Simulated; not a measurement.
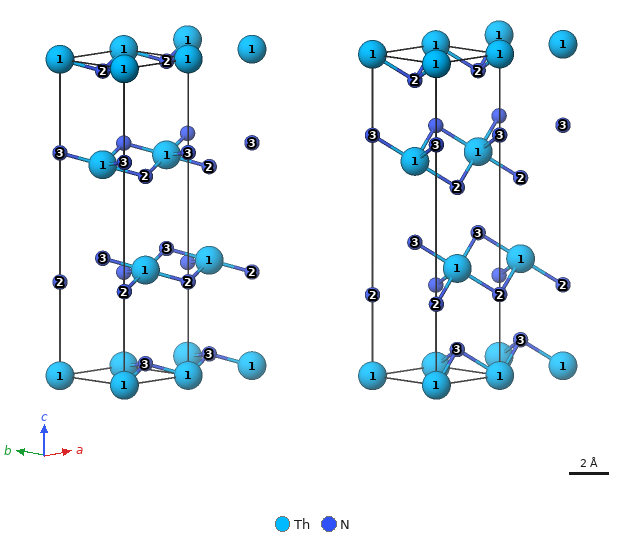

Two geometries of crystalline ThN2 (built on the CdCl2 type) (coarse preliminary run), drawn at one scale. One is the start of a relaxation, the other its converged end. The picture is a ball-and-stick view of the conventional cell (3 times the calculation's cell), repeated 2 × 1 × 1 with one cell outlined, seen from a free direction. Lengths and directions refer to the drawn axes.

Computed with DFT PBEsol, scalar-relativistic, plane waves, PAW. Set-up: plane-wave cutoff 420 eV; k-point mesh 6 × 6 × 6; occupations gaussian; smearing width 0.05 eV; no spin polarisation; cell relaxed at fixed volume; force threshold 0.04 eV/Å; at most 40 steps.

Q: Which geometry has the lower energy?

A: The left one is the relaxed one. The largest moves relative to the cell, 0.76 Å, are those of N2 and N3. N2 goes along +c. Th stays in place. The drawn cell changes at constant volume: a = b 3.854 → 3.884 Å (+0.8 %), c 17.476 → 17.201 Å (−1.6 %). Some distances before and after: Th1–N2 2.640 → 2.333 Å. Bond angles that change, for instance: N2–Th1–N3 86.3° → 67.3°, Th1–N3–Th1 93.7° → 112.7°, N2–Th1–N2 93.7° → 112.7°. The space group stays R-3m (No. 166). After 7 accepted moves (9 points after the start) the energy has fallen by 2.290 eV per cell of the calculation. The largest force component goes from 3.4 to 0.015 eV/Å. The pressure goes from −19.21 to −0.84 GPa. The line search rejected the trial step at point 6 of the run, counted from 0. At 1 point the geometry stayed and the basis and grid were re-selected for the new cell (energy shift of 0.1 meV per cell of the calculation at most each time). The run took of the order of 40 core-seconds on a shared host.
